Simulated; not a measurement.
# Structure of AlGa₃Sb₄

AlGa₃Sb₄ in the cubic space group P4̄3m; a = 6.145 Å. The picture shows the structure after relaxing cell and atoms with r²SCAN.

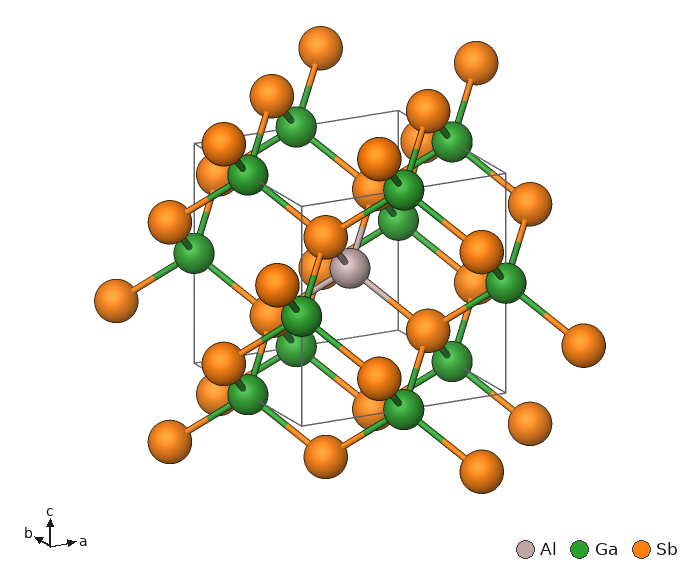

Thin lines mark the conventional cell. Atoms beyond the cell are drawn where they complete the neighbours of those inside.

Each Al has four Sb neighbours, 2.67 Å away, at the corners of a regular tetrahedron. Each Ga has four Sb neighbours, 2.66 Å away, at the corners of a regular tetrahedron. No two AlSb₄ tetrahedra have an atom in common. The GaSb₄ tetrahedra share corners with one another. Each Sb is bound to one Al and three Ga. The bonds link all atoms into one three-dimensional net.

With 1 formula unit in a cell of 232.0 Å³ the density is 5.18 g/cm³. The structure was constructed for the calculation and doesn't come from an experiment.

Run time: 54 s on 4 threads of Intel Xeon at 2.50GHz (Skylake/Cascade Lake), shared host (cell relaxation, r2SCAN, AlGa3Sb4, 8 atoms, k-mesh 4×4×4, cutoff 500 eV).
